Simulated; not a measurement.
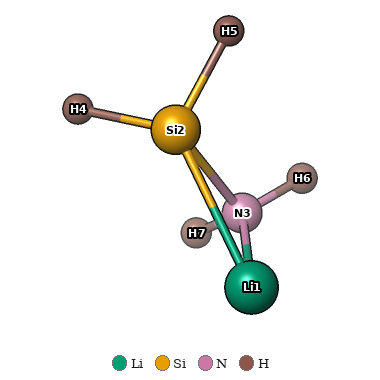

The system is H₄LiNSi (SMILES [Li][SiH2]N) with the probe HF; the picture shows it without the atoms that are moved over the map. 
- The probe is moved over a plane parallel to the molecule's main plane, 3.45 Å above it.
- The first coordinate is: x of the probe's F atom; the second: y of the probe's F atom.
- Nothing is relaxed (molecule and probe rigid, the probe upright with F nearest the plane).
- Grid: 11 × 11 points.
- Points are written as (first, second).
- Energies: meV, counted from the lowest grid point.
- Method: RKS CAM-B3LYP-D4/def2-SVPD.

Range: x of the probe's F atom from −3.15 to 3.15 Å; y of the probe's F atom from −3.15 to 3.15 Å.

Question: What will the energy surface look like?

Answer: The lowest grid point is at (1.89 Å, 0.00 Å). It is the only kind of minimum in the scanned range. The highest grid point, (−1.89 Å, −0.63 Å), lies 158 meV above the lowest. Fitted over the points near the minimum, the curvatures are about 0.017 and 0.035 eV/Å² along the soft and the stiff direction.

```
y of the probe's F atom ↓, x of the probe's F atom →  −3.15  −2.52  −1.89  −1.26  −0.63  0.00  0.63  1.26  1.89  2.52  3.15
                                                3.15    101     94     83     69     56    49    49    54    60    64    68
                                                2.52    105     96     82     63     43    32    33    40    48    55    60
                                                1.89    110    102     86     62     37    20    19    26    35    43    49
                                                1.26    118    115    101     74     43    20    12    15    21    29    37
                                                0.63    128    135    127     98     59    28    12     6     8    15    26
                                                0.00    137    153    153    123     79    41    17     3     0     5    17
                                               −0.63    140    156    158    134     94    57    28     9     0     3    14
                                               −1.26    136    145    146    131    103    72    44    22    11    11    19
                                               −1.89    131    135    134    126    109    86    62    41    28    26    31
                                               −2.52    127    129    129    124    114    97    78    60    48    43    44
                                               −3.15    123    125    125    122    115   103    89    75    64    59    58
```

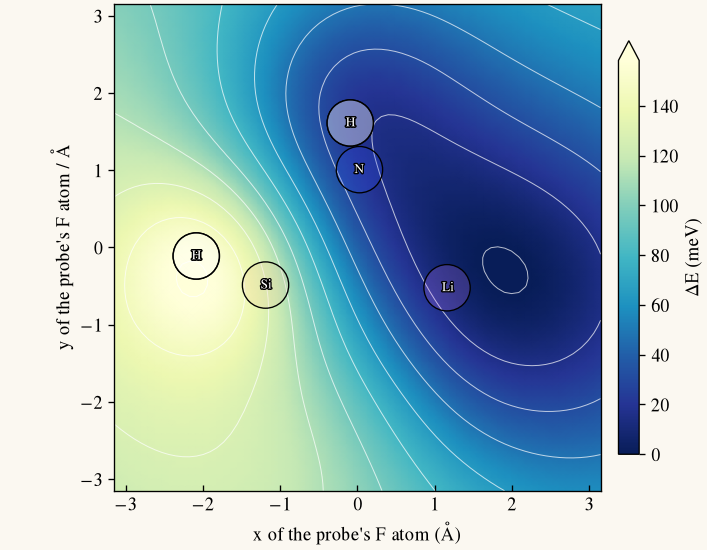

In the figure: a smooth colour map with a few white contour lines, labelled circles for the molecule's atoms, projected on the plane, one colour for all values above the top of the scale. Between grid points the surface is interpolated.

Each point was launched as `dft run input.yaml --threads 1 --pin off --max-ram 2560MiB --backend cpu --events-out ev --progress --plain --runs-dir out`. The whole map (121 points run) took 13 min on 1 thread of Arm Neoverse V1, with other jobs on the host.
